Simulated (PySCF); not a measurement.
Run report: BPH4, excited-state calculation

The run: excited-state calculation of BPH4. Method and program: TDDFT HF/def2-SVPD, vertical, gas phase, core orbitals frozen in the response (PySCF 2.14.0).

The geometry comes from this level: PBE0-D3(BJ)/def2-SVP.

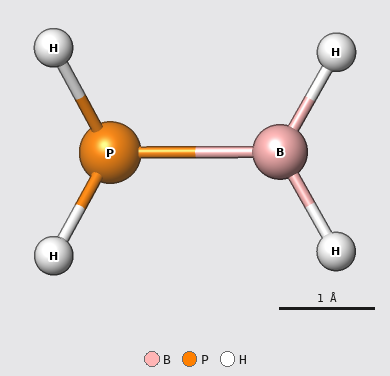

Fig. 1: The input geometry (ball-and-stick view, seen on its broad side). Bond lengths as drawn: B–H 1.21 Å, B–P 1.86 Å and H–P 1.42 Å.

**Summary**

| quantity | value |
| --- | --- |
| outcome | converged |
| total energy | −367.600988 hartree |
| HOMO | −9.80 eV |
| LUMO | 1.74 eV |
| dipole moment | 0.82 D |
| mean polarisability | 42.74 a.u. |
| vertical ionisation energy | 8.62 eV |
| lowest singlet excitation | 5.46 eV |
| hardware | 1 CPU thread, shared host |
| wall time | 0.78 s |
| peak memory | 0.42 GiB |

**Input**
```
{"job": {"kind": "uv", "xc": "HF", "basis": "def2-SVPD", "ip": true}, "charge": 0, "multiplicity": 1}
B      0.934523     0.081841     0.046646
P     -0.857982    -0.057625    -0.413341
H      1.442910     1.173574     0.118035
H      1.608971    -0.917001     0.094822
H     -1.526610     0.976766     0.287837
H     -1.347159    -1.204385     0.260934
```

The first line tells a small driver script what to run in PySCF; the rest is the geometry in Å.

Command:
```bash
OMP_NUM_THREADS=1 python <driver script> task.json out
```

**Log**
```
final grid: 44624 points
cycle   1  E = -367.5708052300  dE = -1.187e-01  |g| = 2.276e-01  |ddm| = 2.074e+00
cycle   2  E = -367.5978255899  dE = -2.702e-02  |g| = 6.573e-02  |ddm| = 3.882e-01
cycle   3  E = -367.6006408453  dE = -2.815e-03  |g| = 2.127e-02  |ddm| = 2.245e-01
cycle   4  E = -367.6009452398  dE = -3.044e-04  |g| = 5.378e-03  |ddm| = 4.840e-02
cycle   5  E = -367.6009813221  dE = -3.608e-05  |g| = 2.128e-03  |ddm| = 1.833e-02
cycle   6  E = -367.6009871815  dE = -5.859e-06  |g| = 5.817e-04  |ddm| = 7.145e-03
cycle   7  E = -367.6009876913  dE = -5.098e-07  |g| = 1.479e-04  |ddm| = 2.160e-03
cycle   8  E = -367.6009877203  dE = -2.895e-08  |g| = 4.137e-05  |ddm| = 5.501e-04
cycle   9  E = -367.6009877229  dE = -2.642e-09  |g| = 1.377e-05  |ddm| = 1.357e-04
cycle  10  E = -367.6009877232  dE = -3.025e-10  |g| = 4.650e-06  |ddm| = 4.515e-05
converged SCF energy = -367.6009877232

Static polarisability (au): isotropic 42.743, principal 36.166 40.032 52.031

Singlet excitations
state   eV       nm        f      main configurations
  1   5.4570    227.2   0.10434   H->L 0.80, H-1->L 0.15
  2   6.9626    178.1   0.00238   H-2->L 0.81, H-3->L 0.12
  3   7.0862    175.0   0.07477   H->L+1 0.45, H->L+2 0.22, H-1->L 0.19
  4   7.1078    174.4   0.04566   H->L+3 0.85
  5   7.3419    168.9   0.10848   H-1->L 0.57, H->L+1 0.17, H->L 0.13
  6   8.1325    152.5   0.17679   H->L+2 0.45, H->L+4 0.32, H->L+6 0.12
  7   8.7616    141.5   0.06108   H->L+4 0.35, H->L+1 0.28, H->L+2 0.19
  8   9.7056    127.7   0.04578   H->L+5 0.54, H->L+7 0.16, H->L+13 0.12
  9   9.8059    126.4   0.07249   H->L+6 0.50, H->L+8 0.13, H->L+4 0.11
 10  10.2093    121.4   0.00451   H-2->L+1 0.37, H-1->L+3 0.20, H->L+9 0.10

Triplet excitations (Tamm-Dancoff, eV): 3.8246 5.7762 5.9906 6.1407
Vertical ionisation energy (delta-SCF) = 8.6168 eV
```

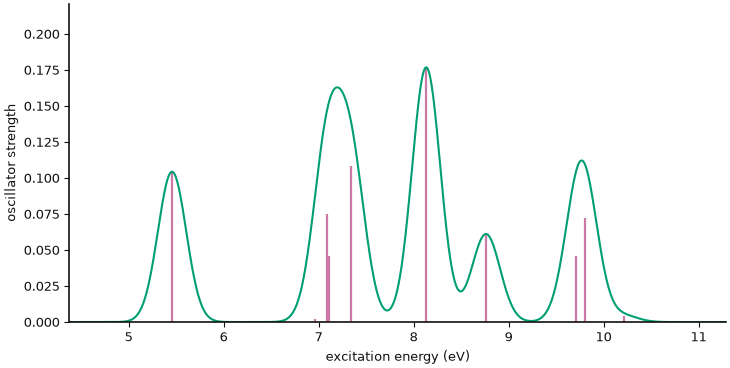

Fig. 2: Computed excitations as sticks (degenerate states added up, dark ones marked on the axis), with a Gaussian envelope of 0.35 eV full width at half maximum, scaled to the tallest. Of the 10 states the lowest lies at 5.46 eV (f = 0.104); the strongest line is at 8.13 eV, or 152 nm (f = 0.177).

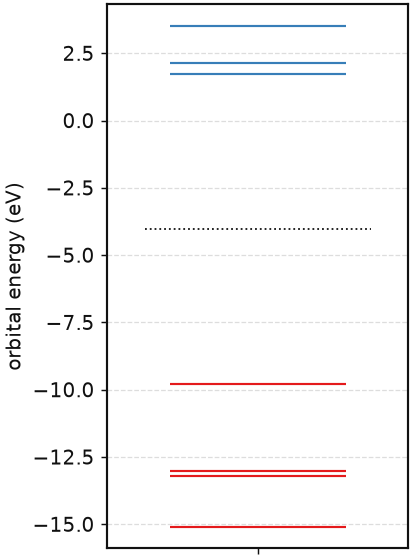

Fig. 3: Orbital energies near the frontier; the dotted line parts filled from empty levels, and levels within 0.02 eV of each other stand side by side. Highest filled −9.80 eV, lowest empty 1.74 eV, 11.54 eV apart.

Hardware: one thread of Arm Neoverse V1. The machine was shared with other jobs.
